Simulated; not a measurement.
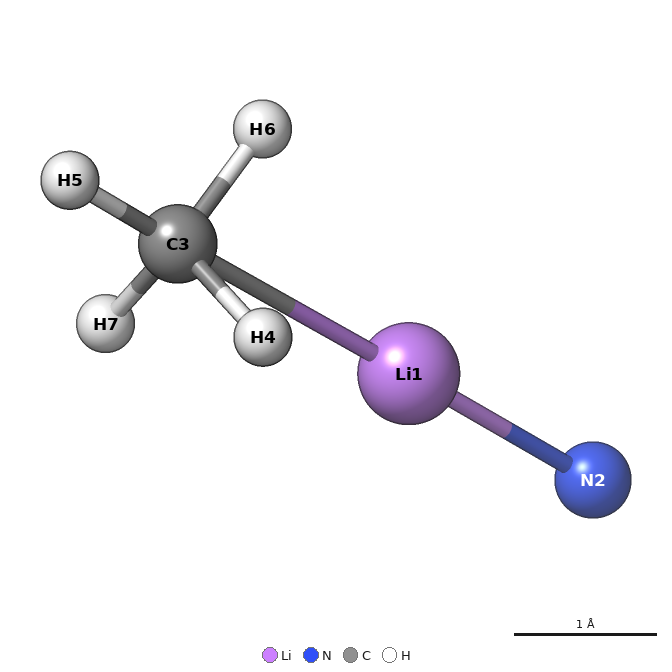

Numbered structure. The computed structure is the end point of a PBE0-D4/def2-TZVP optimisation. No frequency run is at hand to confirm it as a minimum.

Estimate the angles N2–Li1–C3, Li1–C3–H5, Li1–C3–H4, Li1–C3–H7, H4–C3–H6, H4–C3–H5, H5–C3–H7, H4–C3–H7.

```tsv
angle	degrees
N2–Li1–C3	179.3
Li1–C3–H5	178.6
Li1–C3–H4	71.8
Li1–C3–H7	73.8
H4–C3–H6	111.7
H4–C3–H5	107.5
H5–C3–H7	107.6
H4–C3–H7	111.2
```

Time and hardware: the PBE0-D4/def2-TZVP run behind this (7 atoms in its input) needed 32 s on 2 threads of AMD EPYC 7B13. The host was shared, so the time is rough. The program was a development build.
